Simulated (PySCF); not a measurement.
## NMR shielding calculation, with input and output: C2H7NOSi

System: C2H7NOSi.
Method: GIAO PBE0/pcSseg-1 NMR shielding, non-relativistic, IEF-PCM cyclohexane (PySCF 2.14.0).

The geometry comes from this level: GFN2-xTB. It belongs to a series of runs on one base structure; here: solvent cyclohexane; PBE0/pcSseg-1. Figures and captions count atoms from 1; the log counts them from 0 in places.

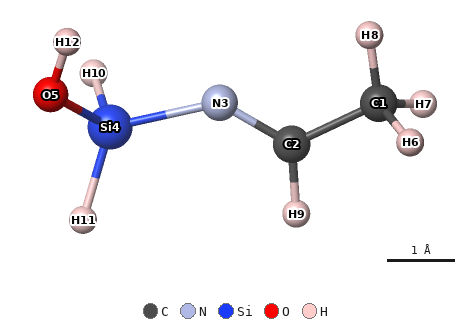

**Figure 1.** The structure as given in the input (ball-and-stick view, seen at a tilt; atoms are numbered from 1 in the order of the input). Bond lengths as drawn: C–C 1.49 Å, C–H 1.09 to 1.10 Å, C–N 1.25 Å, H–O 0.95 Å, H–Si 1.46 Å, N–Si 1.72 Å and O–Si 1.63 Å.

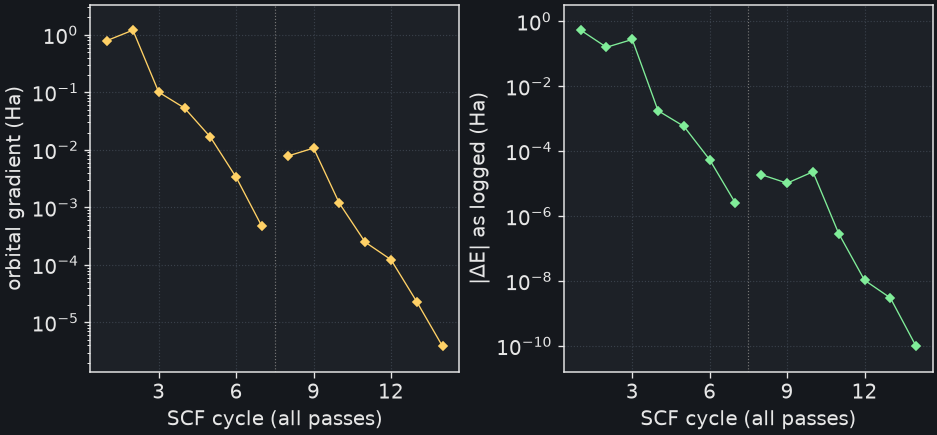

**Figure 2.** Convergence of the self-consistent field: orbital gradient and size of the energy change against the SCF cycle. The dotted line marks the change from a coarse to the final integration grid. The first 7 cycles use a coarse grid, the final grid takes over at cycle 8, and the field converges after 14 cycles in all.

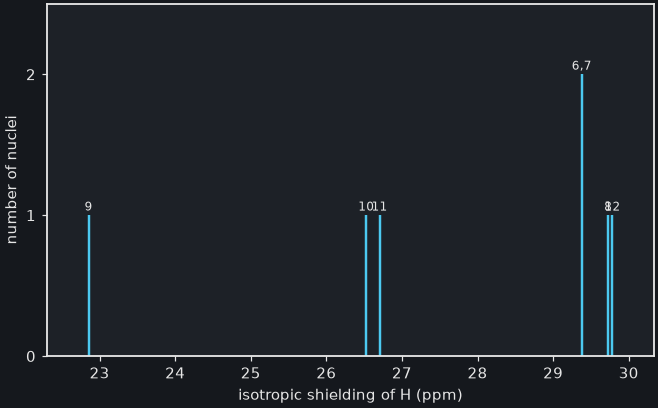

**Figure 3.** Isotropic shieldings of the hydrogen nuclei in this fixed geometry, labelled by atom number; shielding grows to the right, so chemical shift grows to the left. The least shielded is H9 (22.9 ppm), the most shielded H12 (29.8 ppm).

The input that produced these results follows, with the program's output.

Input file
```
{"job": {"kind": "nmr", "xc": "PBE0", "basis": "pcSseg-1", "solvent": "cyclohexane", "pop": false}, "charge": 0, "multiplicity": 1}
C      2.202500    -0.032909    -0.180567
C      0.858038    -0.179467     0.445140
N     -0.199067    -0.057898    -0.208826
Si    -1.876528    -0.212472     0.159944
O     -2.621274     1.069023    -0.506939
H      2.749500     0.769340     0.313141
H      2.770050    -0.952485    -0.042715
H      2.109718     0.183775    -1.240938
H      0.878060    -0.398490     1.523022
H     -2.244601    -1.469820    -0.491576
H     -2.309988    -0.126146     1.548864
H     -2.315209     1.406864    -1.344576
```

The first line tells a small driver script what to run in PySCF; the rest is the geometry in Å.

Command:
```bash
OMP_NUM_THREADS=1 python <driver script> task.json out
```

Output
```
coarse grid: 10288 points
cycle   1  E = -499.3787658069  dE =  5.340e-01  |g| = 7.935e-01  |ddm| = 3.040e+00
cycle   2  E = -499.2202412183  dE =  1.585e-01  |g| = 1.203e+00  |ddm| = 1.572e+00
cycle   3  E = -499.4959236778  dE = -2.757e-01  |g| = 1.005e-01  |ddm| = 1.068e+00
cycle   4  E = -499.4976806652  dE = -1.757e-03  |g| = 5.327e-02  |ddm| = 9.698e-02
cycle   5  E = -499.4982627194  dE = -5.821e-04  |g| = 1.672e-02  |ddm| = 4.417e-02
cycle   6  E = -499.4983169876  dE = -5.427e-05  |g| = 3.344e-03  |ddm| = 1.443e-02
cycle   7  E = -499.4983194681  dE = -2.480e-06  |g| = 4.662e-04  |ddm| = 3.474e-03
final grid: 94152 points
cycle   8  E = -499.5353279070  dE = -1.884e-05  |g| = 7.803e-03  |ddm| = 1.782e-02
cycle   9  E = -499.5353175921  dE =  1.031e-05  |g| = 1.072e-02  |ddm| = 1.473e-02
cycle  10  E = -499.5353406608  dE = -2.307e-05  |g| = 1.179e-03  |ddm| = 8.618e-03
cycle  11  E = -499.5353409496  dE = -2.888e-07  |g| = 2.489e-04  |ddm| = 8.681e-04
cycle  12  E = -499.5353409602  dE = -1.056e-08  |g| = 1.234e-04  |ddm| = 2.495e-04
cycle  13  E = -499.5353409632  dE = -3.010e-09  |g| = 2.292e-05  |ddm| = 1.063e-04
cycle  14  E = -499.5353409633  dE = -9.652e-11  |g| = 3.843e-06  |ddm| = 2.313e-05
converged SCF energy = -499.5353409633

GIAO shielding tensors (ppm)
atom      isotropic    diamagn.    paramagn.     s11        s22        s33       span
  0 C      153.409     250.878     -97.469    134.214    137.309    188.705     54.491
  1 C        8.447     253.044    -244.597    -81.178    -23.236    129.753    210.931
  2 N     -113.035     332.745    -445.781   -407.134   -150.993    219.021    626.155
  3 Si     384.217     880.240    -496.023    353.352    369.285    430.014     76.661
  4 O      307.763     388.326     -80.563    271.332    305.765    346.191     74.859
  5 H       29.370      28.797       0.573     27.177     27.560     33.373      6.196
  6 H       29.388      28.551       0.838     27.151     27.586     33.428      6.277
  7 H       29.729      30.288      -0.559     26.917     28.646     33.623      6.706
  8 H       22.854      31.174      -8.320     20.548     23.478     24.538      3.990
  9 H       26.528      29.968      -3.439     23.570     24.721     31.294      7.724
 10 H       26.704      29.658      -2.955     23.647     24.946     31.519      7.872
 11 H       29.785      32.314      -2.529     21.862     24.752     42.741     20.879
```

Key numbers

- outcome: converged
- total energy: −499.535341 hartree
- HOMO: −6.98 eV
- LUMO: −0.49 eV
- dipole moment: 2.68 D
- isotropic shielding, C: 8.4 to 153.4 ppm
- isotropic shielding, N: −113.0 ppm
- isotropic shielding, Si: 384.2 ppm
- isotropic shielding, O: 307.8 ppm
- isotropic shielding, H: 22.9 to 29.8 ppm
- hardware: 1 CPU thread, shared host
- wall time: 7.8 s
- peak memory: 0.64 GiB

Notes

Settings chosen away from the usual ones: solvent cyclohexane; PBE0/pcSseg-1.

Hardware used: one thread of Arm Neoverse V1. The machine was shared with other jobs.
